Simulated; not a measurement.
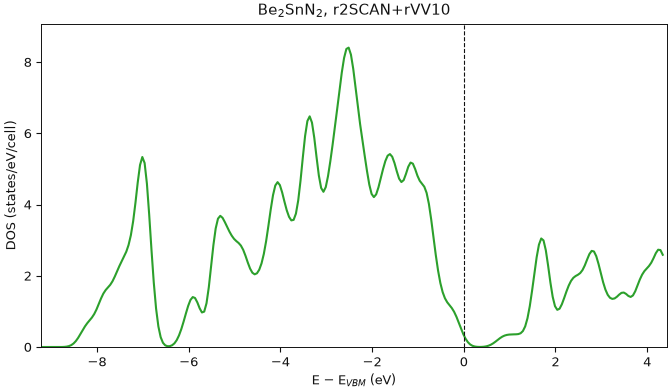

Density of states. Energies are counted from the top of the valence band. The curve is built from the levels of the k mesh with Gaussians 0.3 eV wide, which also blur the band edges.

System: Be2SnN2, space group P2_1, 10 atoms in the cell, Na2PdS2-36 type type.

```xyz
10
Lattice="2.8847 0.0000 0.4686 0.0000 9.8081 0.0000 -0.7625 0.0000 4.6929" Properties=species:S:1:pos:R:3 pbc="T T T"
Be    0.8594    9.5471    3.8087
Be    1.2629    4.6431    1.3529
Be    2.3378    5.0899    3.8482
Be   -0.2156    0.1859    1.3134
Sn   -0.1095    6.7195    0.6876
Sn    2.2318    1.8155    4.4739
N     1.5151    5.3894   -0.2003
N     0.6071    0.4853    5.3619
N     2.4149    9.7403    3.3462
N    -0.2927    4.8362    1.8153
```

Level of theory: DFT, r2SCAN+rVV10, plane waves, PAW, no spin polarisation, 10×4×6 k mesh, 500 eV cutoff, Fermi-Dirac smearing of 0.03 eV.

Question: Metal or insulator, going by the density of states?

Answer: There is a gap; over the k points computed it is 0.66 eV (indirect; the smallest direct gap is 0.91 eV).

Question: Where is the tallest peak of the filled states in the window?

Answer: Within the window shown, the tallest peak of the filled states lies 2.5 eV under the valence-band top, at about 8.4 states per eV and cell.

Question: How wide is the upper valence band?

Answer: The upper group of valence states starts about 8.4 eV under the valence-band top, with a gap beneath it; it holds about 28 electrons a cell.

Cost: the r2SCAN+rVV10 single point behind this (10 atoms in its input) needed 30 s on 4 threads of Arm Neoverse V2. The command was `dft run input.yaml --threads 4 --pin off --max-ram 4608MiB --backend cpu --events-out ev --progress --plain --runs-dir out`. The host was shared with other jobs. The program was a development build.
